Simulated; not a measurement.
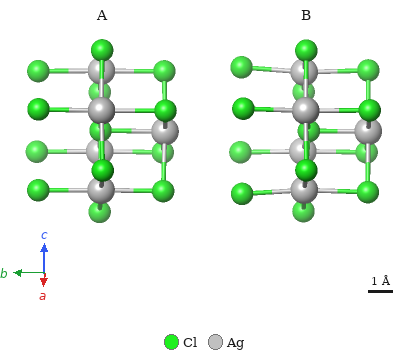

Two geometries of a defect cell of composition Cl32Ag31, drawn at one scale. One is the start of a relaxation, the other its converged end. The picture is a ball-and-stick view of the atoms within 4.2 Å of the atom that moves most (axes of the cell of the calculation (origin shifted)), seen from a free direction.

Computed with DFT, PBEsol, PAW, plane waves. Settings: plane-wave cutoff 420 eV; k-point mesh 1 × 1 × 1; mesh shifted by (0.25, 0.25, 0.25); collinear spin; atoms relaxed in a fixed cell; force threshold 0.03 eV/Å; at most 80 steps.

Question: Which of the two is the end point?

Answer: Structure B is the relaxed one. The atom that moves furthest is a Cl atom (0.19 Å roughly along −b). Largest moves by element: Cl 0.19 Å, Ag 0.10 Å. The cell stays as it was. Near-neighbour distances that change, for instance: Ag–Cl 2.780 → 2.560 Å, Ag–Cl 2.681 → 2.743 Å, Ag–Cl 2.766 → 2.709 Å, Ag–Cl 2.714 → 2.769 Å. Among the angles between lasting bonds that change: Ag–Cl–Ag 179.7° → 171.6°, Ag–Cl–Ag 178.7° → 171.5°, Ag–Cl–Ag 88.5° → 94.1°. The energy falls by 0.304 eV per cell of the calculation in 2 geometry steps. The largest force component goes from 0.32 to 0.024 eV/Å.

Run time: the PBEsol relaxation behind this (63 atoms in its input) took 7.9 s on one NVIDIA GB300 GPU, with 8 threads of Arm Neoverse V2. Launch command: `dft run in.yaml --threads 8 --pin off --max-ram 118750MiB --runs-dir r --events-out ev --progress --plain --backend cuda --devices 0,`. The host was shared, and the program was a development build.
